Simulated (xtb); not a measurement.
**GFN1-xTB run of C3H10Ge2 (SMILES [GeH3][GeH2][CH]1CC1)**

Wanted: a geometry optimisation of C3H10Ge2. 

Program for the calculation: xtb 6.7.1.

7 further runs of the same task are left out: 7 set aside as unsound or not needed.

## Step 1: The structure to begin with

The species is C3H10Ge2 (15 atoms), meant as a singlet with charge 0. As SMILES, `[GeH3][GeH2][CH]1CC1`. Geometry: a GFN2-xTB relaxation, a rough one for these elements and not checked as a minimum. This is one conformer, not always the lowest. The run starts from this shape.

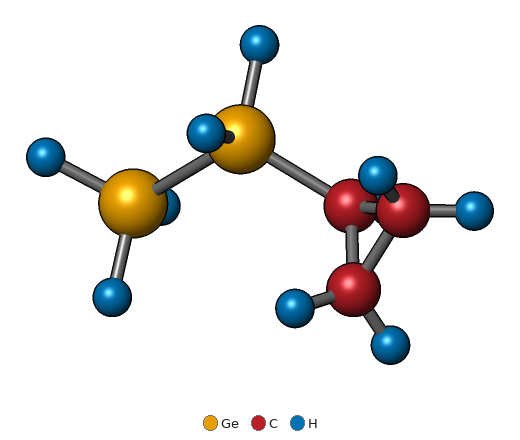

Viewed from a chosen angle; germanium amber, carbon red, hydrogen blue.

## Step 2: A structure relaxation at GFN1-xTB

Input file xcontrol:

```
$chrg 0
$spin 0
$end
```

Input file geom.xyz:

```xyz
15

Ge    -1.69150000     2.08343000     0.03333000
Ge     0.21208000     0.87790000     0.80897000
C      0.86570000    -0.44311000    -0.47957000
C      1.45828000    -1.73474000     0.00102000
C      0.10885000    -1.73060000    -0.63269000
H     -2.83363000     1.19576000    -0.36116000
H     -2.27316000     3.03779000     1.03146000
H     -1.42048000     2.91628000    -1.18412000
H      1.33333000     1.81666000     1.18882000
H     -0.10507000     0.13148000     2.08255000
H      1.29056000    -0.03806000    -1.39142000
H      1.51575000    -1.90268000     1.06745000
H      2.28598000    -2.15655000    -0.55040000
H      0.00113000    -2.15434000    -1.62075000
H     -0.74781000    -1.89921000     0.00652000
```

On the command line:

```bash
$ xtb --opt vtight --gfn 1 -I xcontrol -- geom.xyz > xtb.out
```

Output:

```text
* xtb version 6.7.1
   ID    Z sym.   atoms
    1   32 Ge     1, 2
    2    6 C      3-5
    3    1 H      6-15

           -------------------------------------------------
          |                Calculation Setup                |
           -------------------------------------------------

          program call               : xtb --opt vtight --gfn 1 -I xcontrol -- geom.xyz
          coordinate file            : geom.xyz
          omp threads                :                     1

           -------------------------------------------------
          |                 G F N 1 - x T B                 |
           -------------------------------------------------

      * Hamiltonian:
        H0-scaling (s, p, d)           1.850000    2.250000    2.000000
        zeta-weighting                 0.000000
      * Dispersion:
        s8                             2.400000
        a1                             0.630000
        a2                             5.000000
        s9                             0.000000
      * Repulsion:
        kExp                           1.500000
        rExp                           1.000000
      * Coulomb:
        alpha                          2.000000
        third order                    atomic
        anisotropic                    false
      * Halogen bond correction:
        rad-scale                      1.300000
        damping                        0.440000

          ...................................................
          :                      SETUP                      :
          :.................................................:
          :  # basis functions                  52          :
          :  # atomic orbitals                  50          :
          :  # shells                           32          :
          :  # electrons                        30          :
          :  # halogen bonds                     0          :
          :  max. iterations                   250          :
          :  Hamiltonian                  GFN1-xTB          :
          :  restarted?                      false          :
          :  GBSA solvation                  false          :
          :  PC potential                    false          :
          :  electronic temp.          300.0000000     K    :
          :  accuracy                    1.0000000          :
          :  -> integral cutoff          0.2500000E+02      :
          :  -> integral neglect         0.1000000E-07      :
          :  -> SCF convergence          0.1000000E-05 Eh   :
          :  -> wf. convergence          0.2000000E-04 e    :
          :  Broyden damping             0.4000000          :
          :  net charge                          0          :
          :  unpaired electrons                  0          :
          ...................................................

 iter      E             dE          RMSdq      gap      omega  full diag
   1    -14.9906864 -0.149907E+02  0.722E+00    6.09       0.0  T
   2    -15.1571450 -0.166459E+00  0.419E+00    3.23       1.0  T
   3    -15.0963823  0.607627E-01  0.243E+00    5.24       1.0  T
[... 8 lines of this table left out ...]
  12    -15.2170895 -0.204459E-11  0.137E-05    4.19    1879.5  T

   *** convergence criteria satisfied after 12 iterations ***

         #    Occupation            Energy/Eh            Energy/eV
      -------------------------------------------------------------
         1        2.0000           -0.6831769             -18.5902
       ...           ...                  ...                  ...
         9        2.0000           -0.4923530             -13.3976
        10        2.0000           -0.4889168             -13.3041
        11        2.0000           -0.4875086             -13.2658
[... 8 lines of this table left out ...]
        20                         -0.1916459              -5.2150
       ...                                ...                  ...
        50                          0.7564494              20.5840
      -------------------------------------------------------------
                  HL-Gap            0.1539611 Eh            4.1895 eV
             Fermi-level           -0.3575987 Eh           -9.7308 eV

 SCC (total)                   0 d,  0 h,  0 min,  0.040 sec
 SCC setup                      ...        0 min,  0.000 sec (  0.489%)
 Dispersion                     ...        0 min,  0.000 sec (  0.268%)
 classical contributions        ...        0 min,  0.000 sec (  0.099%)
 integral evaluation            ...        0 min,  0.009 sec ( 21.620%)
 iterations                     ...        0 min,  0.012 sec ( 29.115%)
 molecular gradient             ...        0 min,  0.019 sec ( 47.202%)
 printout                       ...        0 min,  0.000 sec (  1.157%)

[... 3 lines left out ...]
         :: total energy             -15.037693737289 Eh    ::
[... 38 lines left out ...]
          :   energy convergence         0.1000000E-06 Eh   :
          :   grad. convergence          0.2000000E-03 Eh/α :
[... 26 lines left out ...]
 * total energy  :   -15.0376937 Eh     change       -0.2778222E-11 Eh
[... 16 lines left out ...]
 * total energy  :   -15.0376465 Eh     change        0.4719235E-04 Eh
[... 16 lines left out ...]
 * total energy  :   -15.0383574 Eh     change       -0.7108668E-03 Eh
[... 16 lines left out ...]
 * total energy  :   -15.0383913 Eh     change       -0.3388521E-04 Eh
[... 18 lines left out ...]
 * total energy  :   -15.0384108 Eh     change       -0.1951484E-04 Eh
[... 18 lines left out ...]
 * total energy  :   -15.0384200 Eh     change       -0.9198268E-05 Eh
[... 18 lines left out ...]
 * total energy  :   -15.0384250 Eh     change       -0.5007990E-05 Eh
[... 16 lines left out ...]
 * total energy  :   -15.0384293 Eh     change       -0.4316814E-05 Eh
[... 17 lines left out ...]
 * total energy  :   -15.0384341 Eh     change       -0.4746054E-05 Eh
[... 16 lines left out ...]
 * total energy  :   -15.0384373 Eh     change       -0.3226771E-05 Eh
[... 16 lines left out ...]
 * total energy  :   -15.0384401 Eh     change       -0.2763189E-05 Eh
[... 16 lines left out ...]
 * total energy  :   -15.0384430 Eh     change       -0.2906008E-05 Eh
[... 16 lines left out ...]
 * total energy  :   -15.0384462 Eh     change       -0.3206746E-05 Eh
[... 16 lines left out ...]
 * total energy  :   -15.0384500 Eh     change       -0.3781891E-05 Eh
[... 16 lines left out ...]
 * total energy  :   -15.0384549 Eh     change       -0.4961092E-05 Eh
[... 17 lines left out ...]
 * total energy  :   -15.0384617 Eh     change       -0.6745403E-05 Eh
[... 17 lines left out ...]
 * total energy  :   -15.0384675 Eh     change       -0.5860158E-05 Eh
[... 17 lines left out ...]
 * total energy  :   -15.0384700 Eh     change       -0.2498150E-05 Eh
[... 16 lines left out ...]
 * total energy  :   -15.0384713 Eh     change       -0.1310714E-05 Eh
[... 16 lines left out ...]
 * total energy  :   -15.0384722 Eh     change       -0.8768289E-06 Eh
[... 26 lines left out ...]
 * total energy  :   -15.0384728 Eh     change       -0.5438444E-06 Eh
[... 14 lines left out ...]
 * total energy  :   -15.0384731 Eh     change       -0.2929967E-06 Eh
[... 15 lines left out ...]
 * total energy  :   -15.0384735 Eh     change       -0.4758257E-06 Eh
[... 16 lines left out ...]
 * total energy  :   -15.0384740 Eh     change       -0.4926658E-06 Eh
[... 16 lines left out ...]
 * total energy  :   -15.0384744 Eh     change       -0.3700174E-06 Eh
[... 16 lines left out ...]
 * total energy  :   -15.0384745 Eh     change       -0.1342287E-06 Eh
[... 14 lines left out ...]
 * total energy  :   -15.0384746 Eh     change       -0.4730307E-07 Eh
[... 4 lines left out ...]
   *** GEOMETRY OPTIMIZATION CONVERGED AFTER 27 ITERATIONS ***
[... 2 lines left out ...]
 total energy gain   :        -0.0007808 Eh       -0.4900 kcal/mol
[... 15 lines left out ...]
 final structure:
[... 38 lines left out ...]
          |                Final Singlepoint                |
[... 19 lines left out ...]
          :  -> SCF convergence          0.1000000E-05 Eh   :
          :  -> wf. convergence          0.2000000E-04 e    :
[... 10 lines left out ...]
   *** convergence criteria satisfied after 3 iterations ***
[... 16 lines left out ...]
 SCC (total)                   0 d,  0 h,  0 min,  0.032 sec
 SCC setup                      ...        0 min,  0.000 sec (  0.508%)
 Dispersion                     ...        0 min,  0.000 sec (  0.253%)
 classical contributions        ...        0 min,  0.000 sec (  0.093%)
 integral evaluation            ...        0 min,  0.009 sec ( 27.816%)
 iterations                     ...        0 min,  0.003 sec (  9.118%)
 molecular gradient             ...        0 min,  0.020 sec ( 61.062%)
 printout                       ...        0 min,  0.000 sec (  1.022%)

         :::::::::::::::::::::::::::::::::::::::::::::::::::::
         ::                     SUMMARY                     ::
         :::::::::::::::::::::::::::::::::::::::::::::::::::::
         :: total energy             -15.038474576070 Eh    ::
         :: gradient norm              0.000034416778 Eh/a0 ::
         :: HOMO-LUMO gap              4.246861649253 eV    ::
         ::.................................................::
         :: SCC energy               -15.215570449661 Eh    ::
         :: -> electrostatic           0.031263850151 Eh    ::
         :: repulsion energy           0.182657749558 Eh    ::
         :: dispersion energy         -0.005561875967 Eh    ::
         :: halogen bond corr.         0.000000000000 Eh    ::
         :: add. restraining           0.000000000000 Eh    ::
         :: total charge               0.000000000000 e     ::
         :::::::::::::::::::::::::::::::::::::::::::::::::::::

           -------------------------------------------------
          |                Property Printout                |
           -------------------------------------------------

    * Orbital Energies and Occupations

         #    Occupation            Energy/Eh            Energy/eV
      -------------------------------------------------------------
         1        2.0000           -0.6830692             -18.5873
       ...           ...                  ...                  ...
         3        2.0000           -0.6370296             -17.3345
         4        2.0000           -0.6182114             -16.8224
         5        2.0000           -0.6049632             -16.4619
[... 20 lines of this table left out ...]
        26                         -0.0989448              -2.6924
       ...                                ...                  ...
        50                          0.7557255              20.5643
      -------------------------------------------------------------
                  HL-Gap            0.1560693 Eh            4.2469 eV
             Fermi-level           -0.3576485 Eh           -9.7321 eV

  Mulliken/CM5 charges         n(s)   n(p)   n(d)
     1Ge    0.02389 -0.17136   1.455  2.241  0.280
     2Ge    0.07384 -0.07445   1.447  2.156  0.323
     3C    -0.08500 -0.13429   1.070  3.015  0.000
[... 11 lines of this table left out ...]
    15H     0.03695  0.09203   0.963  0.000  0.000

Wiberg/Mayer (AO) data.
largest (>0.10) Wiberg bond orders for each atom

 ---------------------------------------------------------------------------
     #   Z sym  total        # sym  WBO       # sym  WBO       # sym  WBO
 ---------------------------------------------------------------------------
     1  32 Ge   3.963 --     2 Ge   1.032     7 H    0.880     8 H    0.871
                             6 H    0.871
     2  32 Ge   4.070 --     1 Ge   1.032     3 C    0.933    10 H    0.857
                             9 H    0.857
     3   6 C    3.937 --     5 C    0.959     4 C    0.959    11 H    0.951
                             2 Ge   0.933
     4   6 C    3.956 --     5 C    0.997    13 H    0.978    12 H    0.970
                             3 C    0.959
     5   6 C    3.958 --     4 C    0.997    14 H    0.978    15 H    0.962
                             3 C    0.959
     6   1 H    0.996 --     1 Ge   0.871
     7   1 H    0.993 --     1 Ge   0.880
     8   1 H    0.996 --     1 Ge   0.871
[... 6 lines of this table left out ...]
    15   1 H    1.003 --     5 C    0.962
 ---------------------------------------------------------------------------

Topologies differ in total number of bonds
Writing topology from bond orders to xtbtopo.mol

 dipole moment from electron density (au)
     X       Y       Z
   0.3675  -0.5483  -0.2546  total (Debye):    1.798

           -------------------------------------------------
          |                Geometry Summary                 |
           -------------------------------------------------

      molecular mass/u    :      191.3667155
   center of mass at/Å    :       -0.3821114       0.8853725       0.2792781
  moments of inertia/u·Å² :        0.1199294E+03   0.5129760E+03   0.6005164E+03
rotational constants/cm⁻¹ :        0.1405630E+00   0.3286242E-01   0.2807189E-01

 * 15 selected distances

     #   Z          #   Z                                           value/Å
     1  32 Ge       2  32 Ge                                      2.3440686 (max)
     2  32 Ge       3   6 C                                       1.9661547
     3   6 C        4   6 C                                       1.5041025
     3   6 C        5   6 C                                       1.5075202
     4   6 C        5   6 C                                       1.4865491
     1  32 Ge       6   1 H                                       1.5026622
     1  32 Ge       7   1 H                                       1.4981672
     1  32 Ge       8   1 H                                       1.5019052
     2  32 Ge       9   1 H                                       1.5051140
     2  32 Ge      10   1 H                                       1.5066610
     3   6 C       11   1 H                                       1.0913042
     4   6 C       12   1 H                                       1.0858715
     4   6 C       13   1 H                                       1.0838153
     5   6 C       14   1 H                                       1.0833995 (min)
     5   6 C       15   1 H                                       1.0885793

 * 5 distinct bonds (by element types)

   Z      Z             #   av. dist./Å        max./Å        min./Å
   1 H    6 C           5     1.0865940     1.0913042     1.0833995
   6 C    6 C           3     1.4993906     1.5075202     1.4865491
   1 H   32 Ge          5     1.5029019     1.5066610     1.4981672
   6 C   32 Ge          1     1.9661547     1.9661547     1.9661547
  32 Ge  32 Ge          1     2.3440686     2.3440686     2.3440686

optimized geometry written to: xtbopt.xyz

           -------------------------------------------------
          | TOTAL ENERGY              -15.038474576070 Eh   |
          | GRADIENT NORM               0.000034416778 Eh/α |
          | HOMO-LUMO GAP               4.246861649253 eV   |
           -------------------------------------------------

------------------------------------------------------------------------
------------------------------------------------------------------------
 total:
 * wall-time:     0 d,  0 h,  0 min,  0.999 sec
 *  cpu-time:     0 d,  0 h,  0 min,  0.993 sec
 * ratio c/w:     0.993 speedup
 SCF:
 * wall-time:     0 d,  0 h,  0 min,  0.040 sec
 *  cpu-time:     0 d,  0 h,  0 min,  0.039 sec
 * ratio c/w:     0.982 speedup
 ANC optimizer:
 * wall-time:     0 d,  0 h,  0 min,  0.941 sec
 *  cpu-time:     0 d,  0 h,  0 min,  0.936 sec
 * ratio c/w:     0.994 speedup
```

Standard error:

```text
normal termination of xtb
```

It also wrote xtbopt.xyz:

```text
15
 energy: -15.038474576070 gnorm: 0.000034416778 xtb: 6.7.1
Ge          -1.63788806085014        2.04143553321940        0.06310646027689
Ge           0.25819321147821        0.91543544222952        0.85787434191198
C            0.89312365129148       -0.41926059674095       -0.43874178921088
C            1.37306148155233       -1.77490954804592        0.00193895807634
C            0.06865830115740       -1.65386529334425       -0.70070498994279
H           -2.71468927087109        1.07676562572110       -0.34665501146799
H           -2.31900456029964        2.99836378967854        0.99309209835650
H           -1.37361691885671        2.84102500793726       -1.18049167383367
H            1.37227484343647        1.85897062213331        1.22384041775315
H           -0.05338661947003        0.21137805380477        2.15296044452085
H            1.40495797293401       -0.02265958880932       -1.31719372893719
H            1.35965718162711       -2.01429098959234        1.06101093294180
H            2.19950361125164       -2.22019343691781       -0.53969844359225
H            0.00306788854015       -2.02412380429453       -1.71675654992362
H           -0.83390271292075       -1.81406081697870       -0.11357146692970
```

Wall time 1.1 s (1 thread of Intel Xeon at 2.50GHz (Skylake/Cascade Lake), shared host).

Step by step:

```tsv
step	energy from the first frame kept (eV)
0	0.0000
2	-0.0181
4	-0.0195
6	-0.0199
8	-0.0201
10	-0.0203
12	-0.0205
14	-0.0207
16	-0.0211
18	-0.0212
20	-0.0212
22	-0.0212
24	-0.0212
26	-0.0212
```

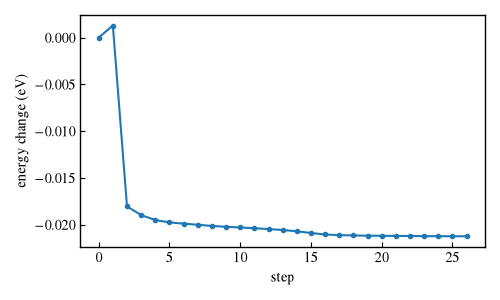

Energy along the run.

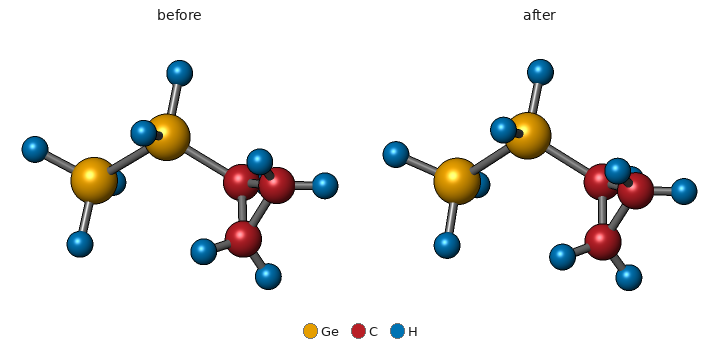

Before and after, at one scale.

After the run. Bond lengths: Ge1–Ge2 2.344 Å, Ge2–C3 1.966 Å, C3–C4 1.504 Å, C3–C5 1.508 Å, C4–C5 1.487 Å, Ge1–H6 1.503 Å, Ge1–H7 1.498 Å, Ge1–H8 1.502 Å, Ge2–H9 1.505 Å, Ge2–H10 1.507 Å, C3–H11 1.091 Å, C4–H12 1.086 Å, C4–H13 1.084 Å, C5–H14 1.083 Å, C5–H15 1.089 Å. Some angles: Ge1–Ge2–C3 111.3°, Ge2–C3–C4 121.4°, Ge2–C3–C5 119.6°, C4–C3–C5 59.2°, C3–C4–C5 60.5°, C3–C5–C4 60.3°, Ge1–Ge2–H9 112.3°, Ge1–Ge2–H10 110.4°, C3–Ge2–H9 110.3°, C3–Ge2–H10 108.4°.

## Step 3: Results

Level: GFN1-xTB.

| quantity | value |
| --- | --- |
| total energy at the end | -15.03847 Eh |
| dipole moment | 1.80 D |
| HOMO energy | -11.86 eV |
| LUMO energy | -7.61 eV |
| HOMO–LUMO gap | 4.25 eV |
| dispersion energy | -14.60 kJ/mol |

At the final geometry: Bond lengths: Ge1–Ge2 2.344 Å, Ge2–C3 1.966 Å, C3–C4 1.504 Å, C3–C5 1.508 Å, C4–C5 1.487 Å, Ge1–H6 1.503 Å, Ge1–H7 1.498 Å, Ge1–H8 1.502 Å, Ge2–H9 1.505 Å, Ge2–H10 1.507 Å, C3–H11 1.091 Å, C4–H12 1.086 Å, C4–H13 1.084 Å, C5–H14 1.083 Å, C5–H15 1.089 Å. Some angles: Ge1–Ge2–C3 111.3°, Ge2–C3–C4 121.4°, Ge2–C3–C5 119.6°, C4–C3–C5 59.2°, C3–C4–C5 60.5°, C3–C5–C4 60.3°, Ge1–Ge2–H9 112.3°, Ge1–Ge2–H10 110.4°, C3–Ge2–H9 110.3°, C3–Ge2–H10 108.4°. The optimisation took 27 steps and changed the energy by -0.021 eV.
